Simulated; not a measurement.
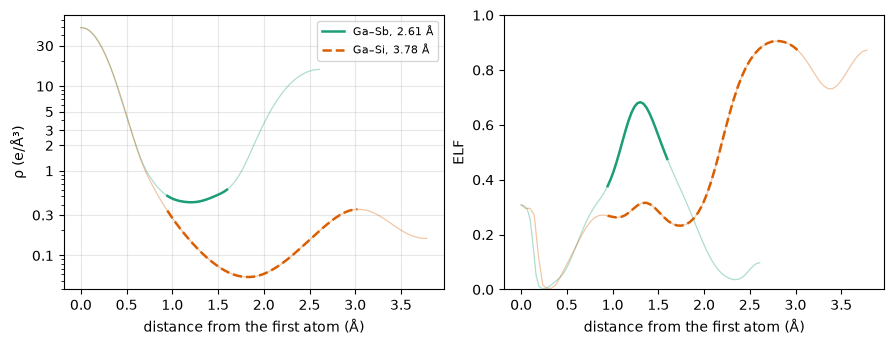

Figure 1: GaSiSb (slab). Valence pseudo-density and electron localisation function along straight lines between neighbouring atoms. Thin, pale parts lie inside the atomic spheres.

A point of a scan over the structure, not its minimum; not relaxed (largest force 0.5 eV/Å); PAW files of the earlier set (soft_1); spin-polarised.

Computed with DFT PBE+D3(BJ), scalar-relativistic, plane waves, PAW.

In a PAW calculation such maps are meaningful between the atoms, not at the nuclei.

### What can be read from the curves?

Ga–Sb (2.61 Å): ρ is about 0.44 e/Å³ halfway; the ELF peaks at about 0.70 between the atoms.
Ga–Si (3.78 Å): ρ is about 0.06 e/Å³ halfway; the ELF peaks at about 0.90 in the valence shell of Si, 1.0 Å from its nucleus, and drops to about 0.25 between the two atoms.

The PBE+D3(BJ) single point behind this (3 atoms in its input) took 43 s of wall time on one thread of Arm Neoverse V2, with a peak memory of 0.49 GiB. The host was shared, so the time is rough. The program was a development build.
